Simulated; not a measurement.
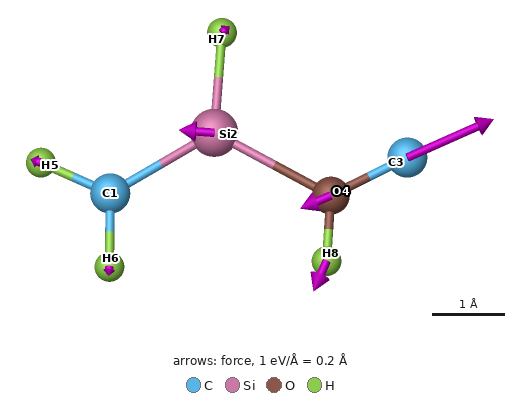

Starting geometry of C$_{2}$H$_{4}$OSi with the computed forces as purple arrows. The picture is a ball-and-stick view, seen at a tilt.



Theory: RKS PBE-D4/def2-SVP. Set-up: force threshold 0.03 eV/Å; at most 250 steps.

Is this structure relaxed? If not, where do the atoms go?

Answer. It isn't relaxed: the largest force vector, on C3, is 6.69 eV/Å. The final displacements run against the starting forces (cosine between the two patterns −0.51). Over 59 accepted moves (63 points after the start) the energy falls by 6.667 eV. Largest force component: 4.7 eV/Å at the start, 0.0051 eV/Å at the end. The line search rejected the trial steps at points 23, 26, 37, 50 of the run, counted from 0. The atom that moves furthest after the best rigid fit is C3 (2.33 Å). By element the largest moves are C 2.33 Å, Si 1.73 Å, H 1.27 Å, O 0.18 Å. Near-neighbour distances that change, for instance: C1–C3 4.208 → 1.489 Å, C3–H7 3.219 → 1.102 Å, Si2–H7 1.478 → 2.870 Å, Si2–C3 2.749 → 1.896 Å. New bonds form: C1–C3 (4.21 → 1.49 Å), C3–H7 (3.22 → 1.10 Å), Si2–C3 (2.75 → 1.90 Å). Bonds break: Si2–H7 (1.48 → 2.87 Å). Among the angles between lasting bonds that change: Si2–O4–C3 123.1° → 60.1°, C1–Si2–O4 119.1° → 69.6°, C3–O4–H8 120.4° → 107.8°.

Timing: the run behind this (8 atoms in its input) took 65 s of wall time on 2 threads of Arm Neoverse V2. Launch command: `dft run in.yaml --threads 2 --pin off --events-out ev --progress --plain --max-ram 4352MiB`. The host was shared with other jobs. The program was a development build.
